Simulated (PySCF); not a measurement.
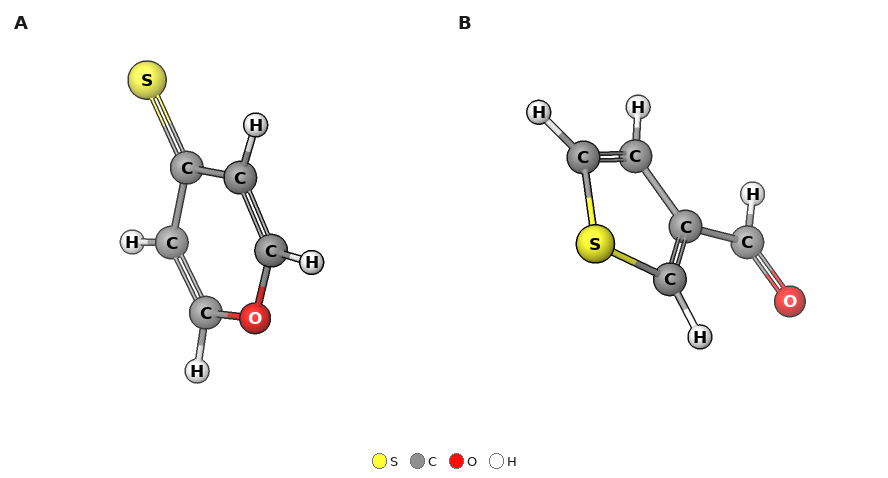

Atoms fade into the background with distance from the viewer. The computed structure is the end point of a PBE0-D3(BJ)/def2-SVP optimisation. No frequency run is at hand to confirm it as a minimum.

**How are A and B related: the same structure turned, mirror images, conformers, diastereomers or constitutional isomers?**

They are constitutional isomers of C5H4OS: A is S=c1ccocc1, B is O=Cc1ccsc1

Of two timed runs behind this (PBE0-D3(BJ)/def2-SVP geometry optimisation; inputs of 11 atoms), the shorter took 23 s of wall time and the longer 35 s, on one thread (processor not recorded).
